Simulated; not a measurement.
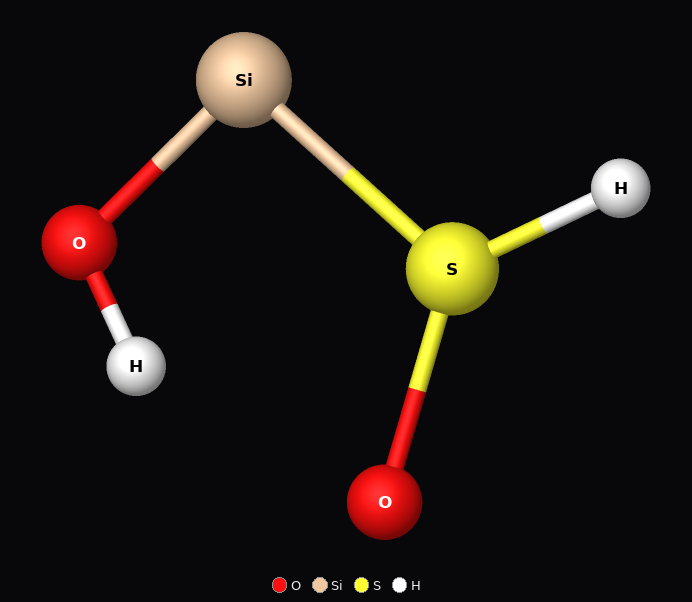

Starting geometry of the run.

Input file:

```yaml
crystal:
  periodic: [false, false, false]
  atoms:
    - {symbol: O, position_ang: [-0.373755, -0.359923, -1.639720]}
    - {symbol: Si, position_ang: [0.232057, 0.125131, 1.453290]}
    - {symbol: S, position_ang: [0.318024, 0.738408, -0.526522]}
    - {symbol: O, position_ang: [-0.537916, -1.308997, 1.158455]}
    - {symbol: H, position_ang: [0.911909, 1.943764, -0.736321]}
    - {symbol: H, position_ang: [-0.676622, -1.361605, 0.188373]}
basis:
  gaussian: {orbitals: def2-SVP}
hamiltonian: {xc: pbe, dispersion: d4}
relax: {f_tol: 0.03, max_steps: 250}
```

Command:

```sh
dft run in.yaml --threads 2 --pin off --events-out ev --progress --plain --max-ram 4352MiB
```

Output (its end):

```
803 factors; their error is unknown
mean field -22817.16328154 eV, -838.5152845677 hartree, gradient 1.5e-5 eV, S^2 0.000000; 1 other end points of the search recorded, 0 dependent functions left out
the calculation of the forces begins
reference -22817.16330800 eV, -838.5152855401 hartree; 24, 24 occupied and 50, 50 virtual orbitals, 803 factors
Total energy: -22817.31895224 eV, -838.5210053606 hartree
Atom 0 at    -0.281991    -0.511478    -1.243637 Å, force     0.006140     0.006681    -0.003428 eV/Å
Atom 1 at     0.376386    -0.080162     1.814267 Å, force    -0.007651    -0.008725    -0.005075 eV/Å
Atom 2 at     0.905919     0.534830    -0.834416 Å, force    -0.006207     0.001321    -0.002893 eV/Å
Atom 3 at    -0.710413    -1.025911     1.168807 Å, force     0.001379    -0.003592     0.007518 eV/Å
Atom 4 at     0.215210     1.729936    -0.689360 Å, force     0.005879     0.007858    -0.008942 eV/Å
Atom 5 at    -0.631412    -0.870437    -0.318107 Å, force     0.000460    -0.003543     0.012820 eV/Å
Dipole moment:     0.321099     0.508822     0.190328 e Å
```

The calculation behind this (6 atoms in its input) took 25 s on 2 threads of Intel Xeon. The host was shared, so the time is rough. The program was a development build.
